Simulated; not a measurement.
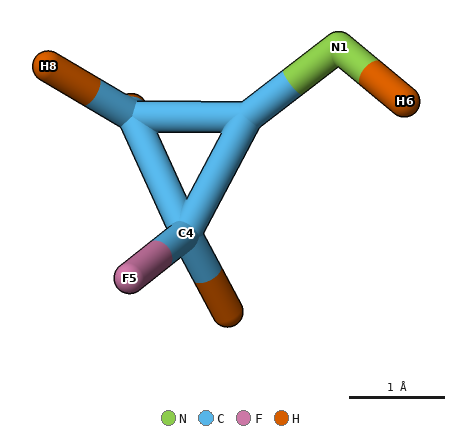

This is the input geometry for a relaxation of C3H4FN. Style: stick. Shown from a free direction.

The run prepares the start of a later molecular dynamics calculation, from a guessed geometry.

Computed with UKS PBE0-D4/6-31G.

Input
```yaml
crystal:
  periodic: [false, false, false]
  atoms:
    - { symbol: "N", position_ang: [-0.6172, 0.4575, 1.6572] }
    - { symbol: C, position_ang: [-0.1678, 0.121, 0.5496] }
    - { symbol: C, position_ang: [0.9853, -0.3459, -0.0451] }
    - { symbol: C, position_ang: [-0.311, -0.0968, -0.8115] }
    - { symbol: F, position_ang: [-0.4003, 0.9485, -1.7095] }
    - { symbol: H, position_ang: [-1.6454, 0.7901, 1.5063] }
    - { symbol: H, position_ang: [1.3383, -1.3632, 0.1765] }
    - { symbol: H, position_ang: [1.8495, 0.3798, -0.217] }
    - { symbol: H, position_ang: [-0.943, -0.9372, -1.1237] }
magnetization:
  spin_polarized: true
basis:
  gaussian: { orbitals: "6-31G" }
hamiltonian:
  xc: pbe0
  dispersion: d4
relax:
  f_tol: 0.02
  max_steps: 40
```

Run as
```bash
dft run input.yaml --threads 2 --pin off --max-ram 3072MiB --backend cpu --events-out ev --progress --plain --runs-dir out
```

Q: Predict the outcome.

A: After 9 accepted moves (11 points after the start) the energy has fallen by 0.535 eV. Largest force component: 4.4 eV/Å at the start, 0.0087 eV/Å at the end. The line search rejected the trial steps at points 4, 10 of the run, counted from 0. The atom that moves furthest after the best rigid fit is H6 (0.16 Å). By element the largest moves are H 0.16 Å, N 0.12 Å, C 0.08 Å, F 0.04 Å. Near-neighbour distances that change, for instance: C2–C3 1.379 → 1.473 Å, C2–C4 1.386 → 1.474 Å, N1–H6 1.091 → 1.029 Å, C3–H8 1.142 → 1.088 Å. Among the angles between lasting bonds that change: C2–N1–H6 107.5° → 113.6°, C3–C2–C4 67.0° → 62.7°, C2–C4–H9 117.4° → 121.3°.

Final geometry:

```xyz
9

N    -0.6842    0.5373    1.7112
C    -0.2120    0.1243    0.6128
C     1.0045   -0.3620   -0.0598
C    -0.3004   -0.1401   -0.8344
F    -0.3724    0.9435   -1.7313
H    -1.6574    0.8653    1.6437
H     1.3539   -1.3824    0.0715
H     1.7967    0.3673   -0.2125
H    -0.8404   -0.9994   -1.2183
```

After the run, drawn alike:

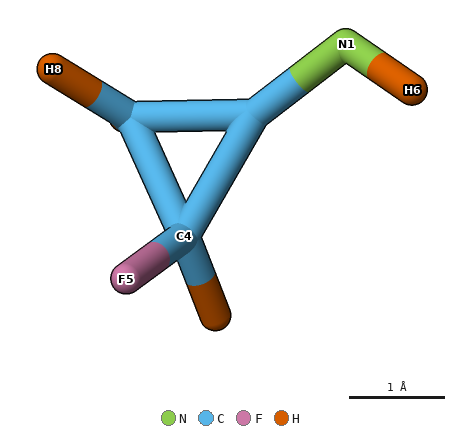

The PBE0-D4/6-31G relaxation behind this (9 atoms in its input) took 39 s (wall time) on 2 threads of Arm Neoverse N1, with a peak memory of 0.15 GiB. The host was shared, so the time is rough. The program was a development build.
